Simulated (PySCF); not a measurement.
# H₈N₂OSi₂ (SMILES N[SiH](N)O[SiH3]): what the fields show

| atom | x (Å) | y (Å) | z (Å) |
| --- | --- | --- | --- |
| N | -1.5251 | 1.4510 | 0.6002 |
| Si | -1.1004 | -0.2588 | 0.6263 |
| N | -1.8406 | -1.0390 | -0.6796 |
| O | 0.5390 | -0.2861 | 0.4872 |
| Si | 2.0997 | 0.0179 | 0.1328 |
| H | -2.5013 | 1.6127 | 0.6306 |
| H | -0.9340 | 2.0704 | 1.1033 |
| H | -1.3703 | -0.7507 | 1.9964 |
| H | -2.3860 | -0.7246 | -1.4595 |
| H | -1.5424 | -1.9769 | -0.9632 |
| H | 2.1927 | 0.2243 | -1.2464 |
| H | 2.5239 | 1.1702 | 0.8726 |
| H | 2.7956 | -1.1562 | 0.5764 |

Geometry: GFN2-xTB, MD frame at 250 fs, 200 K.

Computed with PBE0/pcSseg-1, SCF density, gas phase, non-relativistic in PySCF 2.14.0.

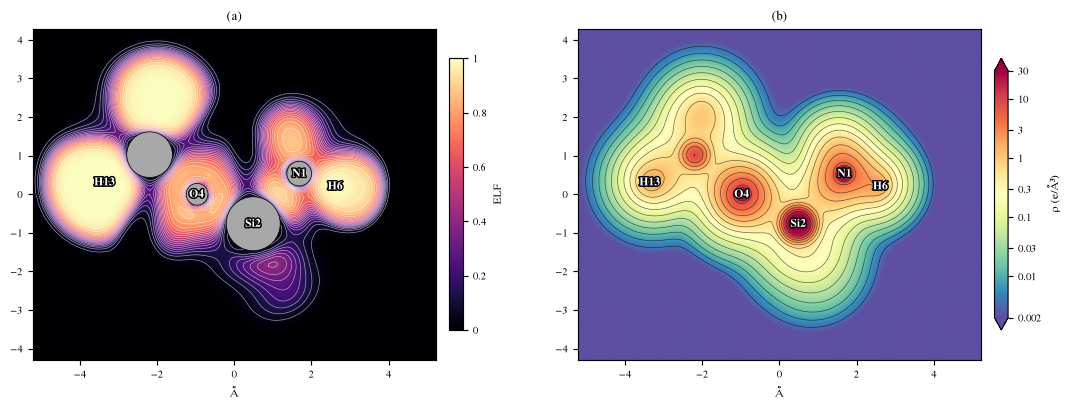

Figure 1. (a) electron localisation function; (b) electron density on the plane of atoms Si2, N1 and H6. Grey discs cover the atomic cores in the ELF map.

> Interpret the plot.

Atoms in the plane: N, Si, O and H. Si–O (1.65 Å): ρ at the midpoint is about 1.1 e/Å³; the ELF peaks at about 0.85 between the atoms (a polar covalent bond). N–H (0.99 Å): ρ at the midpoint is about 2.9 e/Å³; the ELF climbs to about 1 towards the hydrogen, as it does in any bond to H (an ordinary covalent bond to hydrogen). Si–N (1.76 Å): ρ at the midpoint is about 1 e/Å³; the ELF peaks at about 0.90 between the atoms, as expected for a polar covalent bond. The ELF also peaks beside O4, away from the bonds: lone-pair regions.

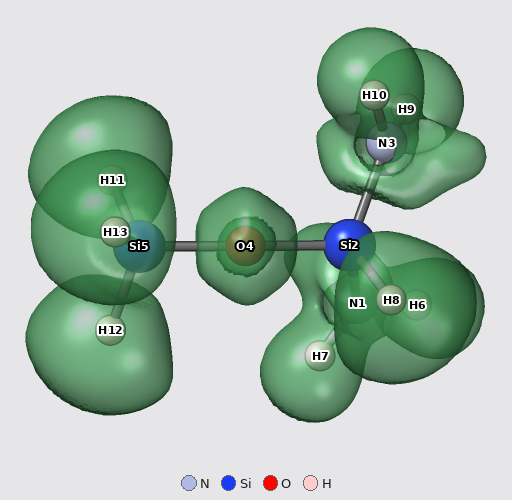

Figure 2. Isosurface of the ELF at 0.75 (green), seen at a tilt. Only the valence region is drawn (cores and ρ < 0.01 e/Å³ removed).

> What do the ELF domains correspond to?

At this value the surface marks out four regions around hydrogen nuclei, one region on O in which the atom's valence shell and bonds are merged and two joined regions spread over several atoms (H, N), in which their bonds and any lone pairs are merged. Along the contacts the grid gives the following. Si–O (1.63 Å): the ELF peaks at about 0.85 between the atoms (a polar covalent bond). Si–N (1.69 Å): the ELF peaks at about 0.90 between the atoms: a polar covalent bond.

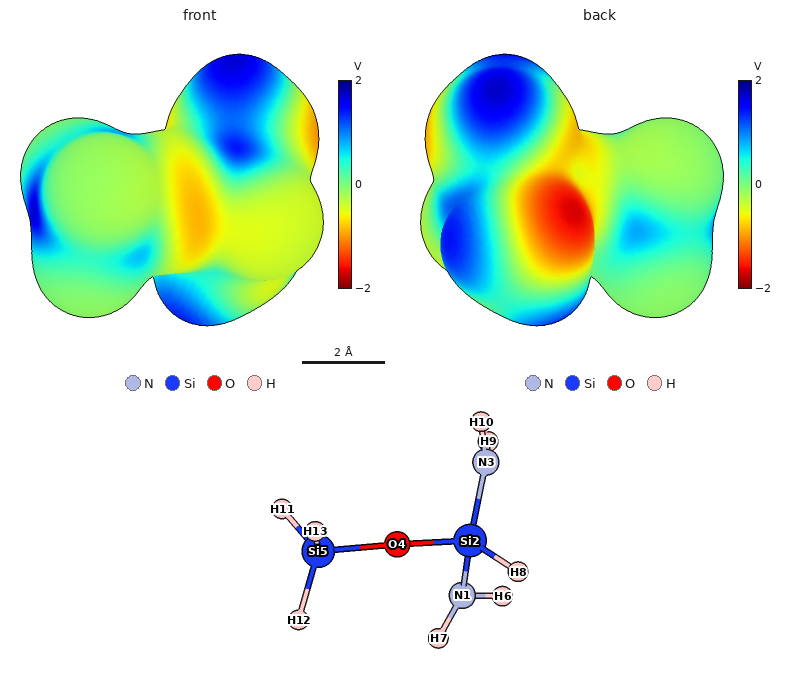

Figure 3. The electrostatic potential painted on the density surface at 0.002 e/bohr³, seen from the front and from behind; red is negative and blue positive. The bare structure is drawn below in the same view.

> Which sites attract a positive test charge, and which a negative one?

A positive charge is drawn to the negative regions and a negative charge to the positive ones. The most negative region (about −1.6 V) lies over N1, the most positive (about +1.7 V) over Si5, H9 and H10. N1 is a likely acceptor of a hydrogen bond.

> How polar is the molecule by this calculation?

Its dipole moment is 1.17 D.

Timing: the PBE0/pcSseg-1 NMR shielding run behind this (13 atoms in its input) took 29 s of wall time on one thread of Intel Xeon Platinum 8175M, with a peak memory of 0.68 GiB. The host was shared with other jobs, which can slow a run.
